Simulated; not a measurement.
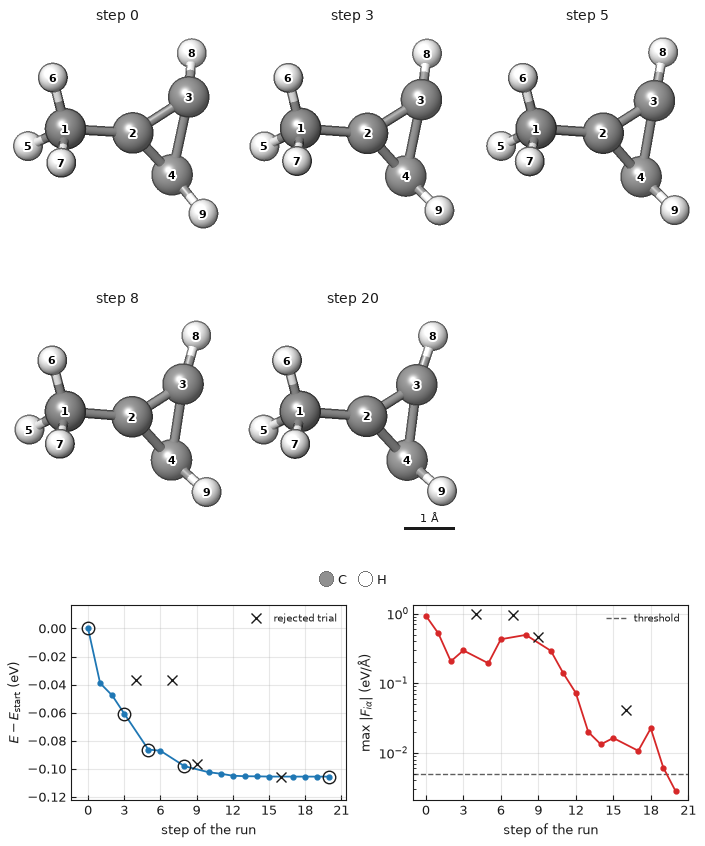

Frames of a relaxation of C$_{4}$H$_{5}$ (charge −1), marked on the history of the run. A ball-and-stick model, seen at a tilt.



Theory: RKS PBE0-D4/def2-TZVPD.

Input
```yaml
crystal:
  periodic: [false, false, false]
  atoms:
    - {symbol: C, position_ang: [0.681905, 0.667975, -0.826061]}
    - {symbol: C, position_ang: [-0.136468, -0.142162, 0.124644]}
    - {symbol: C, position_ang: [-1.357618, -0.216219, 0.726291]}
    - {symbol: C, position_ang: [-0.023314, -1.194780, 1.048867]}
    - {symbol: H, position_ang: [1.643854, 0.928278, -0.332323]}
    - {symbol: H, position_ang: [0.165151, 1.599609, -1.144563]}
    - {symbol: H, position_ang: [0.943348, 0.084310, -1.737384]}
    - {symbol: H, position_ang: [-1.772264, 0.517294, 1.450092]}
    - {symbol: H, position_ang: [-0.144595, -2.244304, 0.690437]}
basis:
  gaussian: {orbitals: def2-TZVPD}
total_charge: -1
hamiltonian: {xc: pbe0, dispersion: d4}
relax: {f_tol: 0.005, max_steps: 200}
```

Run as
```bash
dft run in.yaml --threads 2 --pin off --events-out ev --progress --plain --max-ram 4352MiB
```

Describe the path.

Answer. The largest move after the best rigid fit is that of C3, 0.26 Å. By element the largest moves are C 0.26 Å, H 0.20 Å. Near-neighbour distances that change, for instance: C2–C4 1.405 → 1.513 Å, C3–C4 1.686 → 1.581 Å, C2–C3 1.363 → 1.296 Å, C3–H8 1.111 → 1.085 Å. Among the angles between lasting bonds that change: C4–C3–H8 123.6° → 145.8°, C2–C3–H8 125.9° → 142.6°, C2–C4–H9 119.0° → 109.4°. After 16 accepted moves (20 points after the start) the energy has fallen by 0.106 eV. The largest force component goes from 0.93 to 0.0028 eV/Å. The line search rejected the trial steps at points 4, 7, 9, 16 of the run, counted from 0. From step 0 to 3: C3 moves most (0.09 Å), energy −0.061 eV. From step 3 to 5: C3 moves most (0.09 Å), energy −0.026 eV. From step 5 to 8: H8 moves most (0.07 Å), energy −0.012 eV. From step 8 to 20: C3 moves most (0.05 Å), energy −0.007 eV.

```tsv
step	E − E(0), eV	largest force component, eV/Å	note
0	0.0000	0.9330	
1	-0.0389	0.5189	
2	-0.0477	0.2060	
3	-0.0606	0.2956	
4	-0.0370	0.9985	rejected
5	-0.0862	0.1934	
6	-0.0871	0.4279	
7	-0.0369	0.9457	rejected
8	-0.0981	0.4939	
9	-0.0968	0.4651	rejected
10	-0.1024	0.2923	
11	-0.1035	0.1388	
12	-0.1049	0.0724	
13	-0.1052	0.0199	
14	-0.1053	0.0132	
15	-0.1055	0.0163	
16	-0.1055	0.0407	rejected
17	-0.1055	0.0107	
18	-0.1055	0.0224	
19	-0.1055	0.0061	
20	-0.1055	0.0028
```

Timing: a run of the PBE0-D4/def2-TZVPD calculation behind this (9 atoms in its input) took 75 s of wall time on 2 threads of AMD EPYC 7R32. The host was shared with other jobs. The program was a development build.
